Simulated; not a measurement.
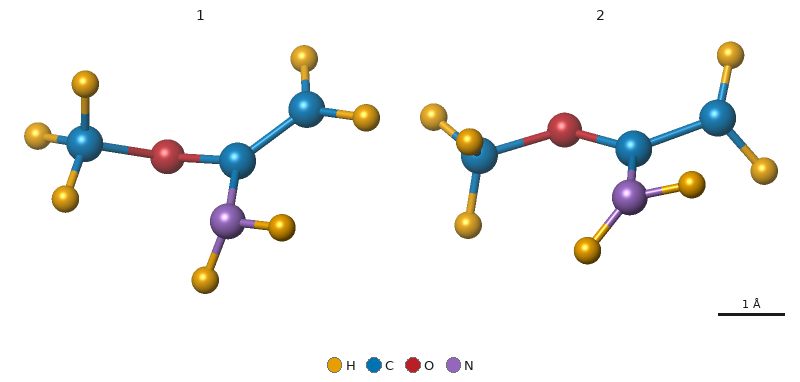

Two geometries of C3H7NO (started from a transition state, displaced along its imaginary mode), drawn at one scale. One is the start of a relaxation, the other its converged end. The picture is a ball-and-stick view, seen from a free direction.

The calculation used RKS PBE0-D4/def2-TZVP. Settings: force threshold 0.005 eV/Å; at most 200 steps.

Which one is relaxed?

Structure 1 is the relaxed one. Over 23 accepted moves (26 points after the start) the energy falls by 37.6 kcal/mol. The largest force component goes from 3.4 to 0.0048 eV/Å. The line search rejected the trial steps at points 5, 17, 19 of the run, counted from 0. An H atom moves most after the best rigid fit: 1.09 Å. Largest moves by element: H 1.09 Å, O 0.43 Å, N 0.40 Å, C 0.22 Å. Some distances before and after: C–C 1.375 → 1.333 Å, C–O 1.323 → 1.358 Å, C–N 1.357 → 1.389 Å, H–N 1.043 → 1.011 Å. Bond angles that change, for instance: H–N–H 136.6° → 111.5°, H–N–C 91.8° → 113.3°, C–C–N 109.5° → 125.9°. Among other motions, groups turn about C–O by about 45°.

The PBE0-D4/def2-TZVP run behind this (12 atoms in its input) took 61 s (wall time) on 4 threads (processor not recorded). The program was a development build.
